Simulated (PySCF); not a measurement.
**UM06-2X/STO-3G run of CHCl (SMILES [CH]Cl)**

What is the energy change on altering one bond length of CHCl at UM06-2X/STO-3G? The job is set up through a Python script.

The results are computed with PySCF 2.14.0.

11 further runs of the same task are left out: 1 that didn't finish, 10 set aside as unsound or not needed.

## 1. Starting point

The species is CHCl (3 atoms), meant as a triplet with charge 0. As SMILES, `[CH]Cl`. The coordinates come from a GFN2-xTB relaxation.

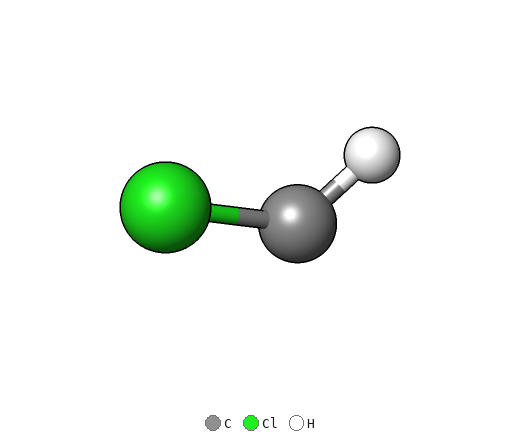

Viewed from a chosen angle; carbon grey, chlorine green, hydrogen white.

## 2. A single-point energy at UM06-2X/STO-3G

File calc.py:

```python
# [CH]Cl
from pyscf import gto, dft

mol = gto.M(
    atom='''
C       -0.219390      -0.345910      -0.155120
Cl       1.166020      -0.020350       0.636770
H       -0.946630       0.366260      -0.481650
''',
    max_memory=1860,
    spin=2,
    verbose=3,
    basis='sto-3g',
)

mf = dft.UKS(mol, xc='m06-2x')
mf.conv_tol = 1e-10
mf.grids.level = 5
mf.kernel()
if not mf.converged:
    mf = mf.newton().run(mf.mo_coeff, mf.mo_occ)

e_tot = mf.e_tot
print('E = %.10f Eh' % e_tot)
```

Run with:

```
$ OMP_NUM_THREADS=1 python calc.py
```

The log of the run:

```text
WARN: HOMO -0.0561290388987198 >= LUMO -0.146392068659147

converged SCF energy = -493.258018648784  <S^2> = 2.0045554  2S+1 = 3.0030354
E = -493.2580186488 Eh
```

It took 3 s on 1 thread of Arm Neoverse V2, shared host; peak memory 0.19 GiB.

## 3. The distorted shape

File job.py:

```python
from pyscf import gto, dft

mol = gto.M(
    atom='''
C      1.089641    -1.627815     0.432633
Cl     2.475051    -1.302255     1.224523
H     -0.946630     0.366260    -0.481650
''',
    basis='sto-3g',
    verbose=3,
    spin=2,
    max_memory=1860,
)

myscf = dft.UKS(mol, xc='m06-2x')
myscf.grids.level = 5
myscf.conv_tol = 1e-10
myscf.kernel()
if not myscf.converged:
    myscf = myscf.newton().run(myscf.mo_coeff, myscf.mo_occ)

energy = myscf.e_tot
print('E(%s) = %.9f' % ('M06-2X', energy))
```

Run with:

```
$ OMP_NUM_THREADS=1 python job.py
```

The log of the run:

```text
WARN: HOMO -0.0312680629392603 >= LUMO -0.141937915613288

converged SCF energy = -493.098042585862  <S^2> = 2.0028959  2S+1 = 3.00193
E(M06-2X) = -493.098042586
```

Wall time 4.5 s (1 thread of Arm Neoverse V2, shared host); peak memory 0.19 GiB.

## 4. What came out

At UM06-2X/STO-3G:

```
                                                         quantity          value
                                        first shape: total energy  -493.25802 Eh
                                       first shape: dipole moment         1.13 D
                  first shape: HOMO energy (highest over α and β)       -5.77 eV
                   first shape: LUMO energy (lowest over α and β)        2.71 eV
                                                first shape: ⟨S²⟩          2.005
                                    distorted shape: total energy  -493.09804 Eh
                                   distorted shape: dipole moment         0.22 D
              distorted shape: HOMO energy (highest over α and β)       -5.23 eV
               distorted shape: LUMO energy (lowest over α and β)        0.87 eV
                                            distorted shape: ⟨S²⟩          2.003
energy change with the C1–H3 bond stretched from 1.069 to 2.993 Å       4.353 eV
```

With the C1–H3 bond stretched from 1.069 to 2.993 Å the energy rises by 4.35 eV (100 kcal/mol). The first shape isn't relaxed at this level, so the change isn't measured from a minimum. The minimal basis adds a large error of its own. Mulliken charges (first shape) run from -0.05 on Cl2 to +0.10 on H3.
